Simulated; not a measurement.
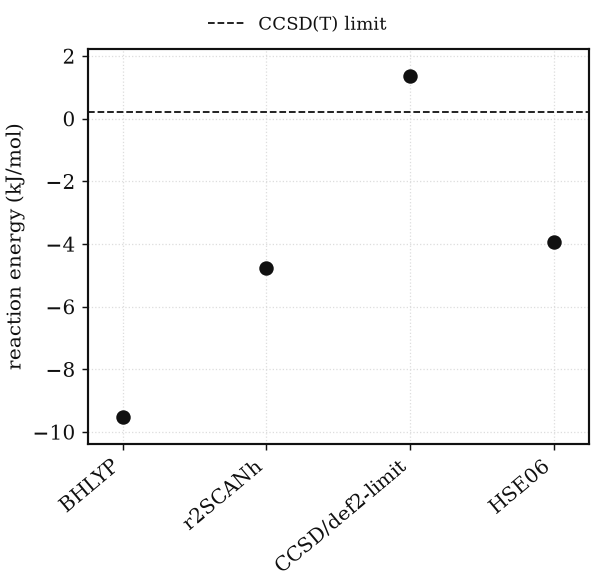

Electronic reaction energy of C₂H₆B₂ (CC1BB1) + AlSiH₄SF (F[SiH2][S][AlH2]) → C₂H₅B₂F (CC1BB1F) + AlSiH₅S ([AlH2][S][SiH3]) (SMILES in brackets) at several levels (functionals in def2-TZVPP unless a basis is named), isolated molecules at PBE0-D4 triple-zeta geometries, minima by their frequencies, no zero-point or thermal terms. The line is frozen-core CCSD(T) at the basis limit (MP2 extrapolated from triple and quadruple zeta, plus CCSD(T) less MP2 in a smaller set). The limit lies 5.5 kJ/mol from CCSD(T)/def2-TZVPP, so the line itself is uncertain by a part of that.

> Which level comes closest to the line (CCSD(T) limit), and which misses most?

Closest CCSD/def2-limit (1.4 kJ/mol), against 0.2 kJ/mol; farthest BHLYP (−9.5 kJ/mol).

> Give the values.

```tsv
level	kJ/mol	less CCSD(T) limit
BHLYP	−9.5	−9.7
r2SCANh	−4.8	−5.0
CCSD/def2-limit	1.4	1.1
HSE06	−3.9	−4.1
CCSD(T) limit	0.2	0.0
```

Caveats: one conformer of each flexible molecule.
